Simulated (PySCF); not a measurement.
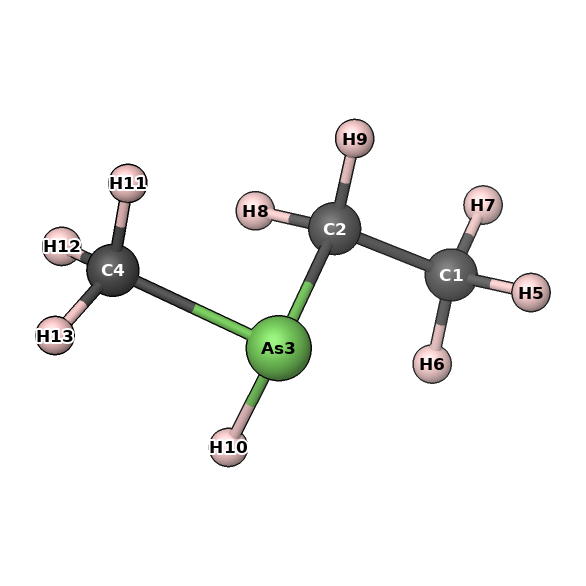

Computed geometry: PBE0-D3(BJ)/def2-SVP optimisation. No frequency run is at hand to confirm it as a minimum. Method: delta-SCF UKS PBE0, pcX-2 on the ionised atom, pcseg-1 elsewhere, spin-free X2C (PySCF 2.14.0).

Give the core-electron binding energies (to vacuum) of C1 1s, C2 1s, C4 1s.

```
atom  level  binding energy (eV)
  C1     1s                290.2
  C2     1s                289.8
  C4     1s                289.8
```

Cost: the PySCF run behind this (13 atoms in its input) took 23 s on one thread of Arm Neoverse V2, with a peak memory of 0.57 GiB. The host was shared with other jobs, which can slow a run.
